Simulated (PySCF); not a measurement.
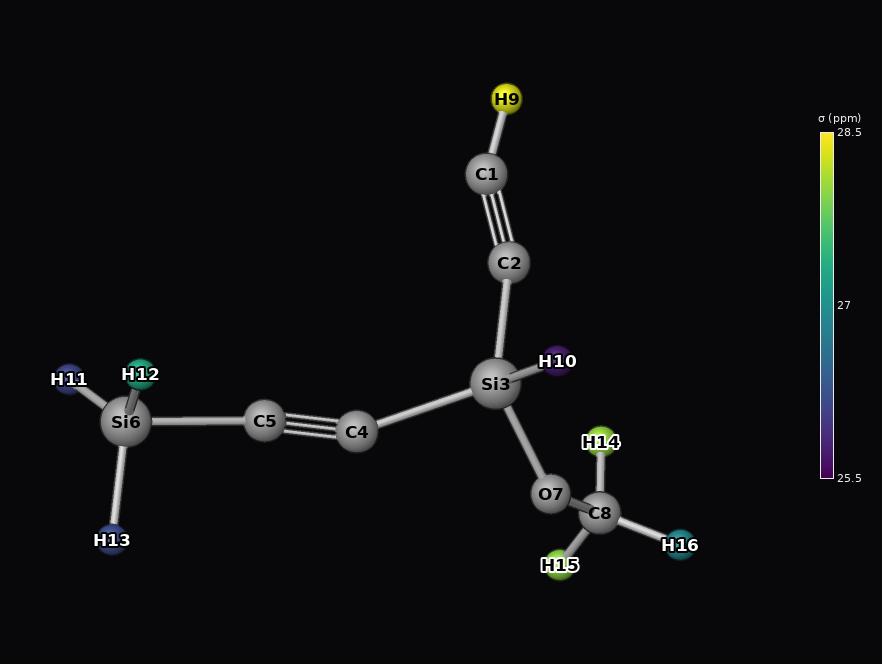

Atoms are coloured by their isotropic NMR shieldings (H only, the others grey). Geometry: a frame of a GFN2-xTB molecular-dynamics simulation, not a minimum. Method: GIAO PBE0/pcSseg-1 NMR shielding, non-relativistic, gas phase (PySCF 2.14.0).

Q: Which H atom is the most shielded (lowest chemical shift)?

A: H9 (28.35 ppm).

Q: Which H atom is the least shielded (highest chemical shift)?

A: H10 (25.74 ppm).

Q: How wide is the range of H shifts?

A: 2.61 ppm.

List the isotropic NMR shieldings of the H atoms.

```json
{"atom": "H9", "σ (ppm)": "28.35"}
{"atom": "H10", "σ (ppm)": "25.74"}
{"atom": "H11", "σ (ppm)": "26.14"}
{"atom": "H12", "σ (ppm)": "27.31"}
{"atom": "H13", "σ (ppm)": "26.21"}
{"atom": "H14", "σ (ppm)": "28.03"}
{"atom": "H15", "σ (ppm)": "27.99"}
{"atom": "H16", "σ (ppm)": "26.89"}
```

Cost: the PBE0/pcSseg-1 NMR shielding run behind this (16 atoms in its input) took 26 s on one thread (processor not recorded).
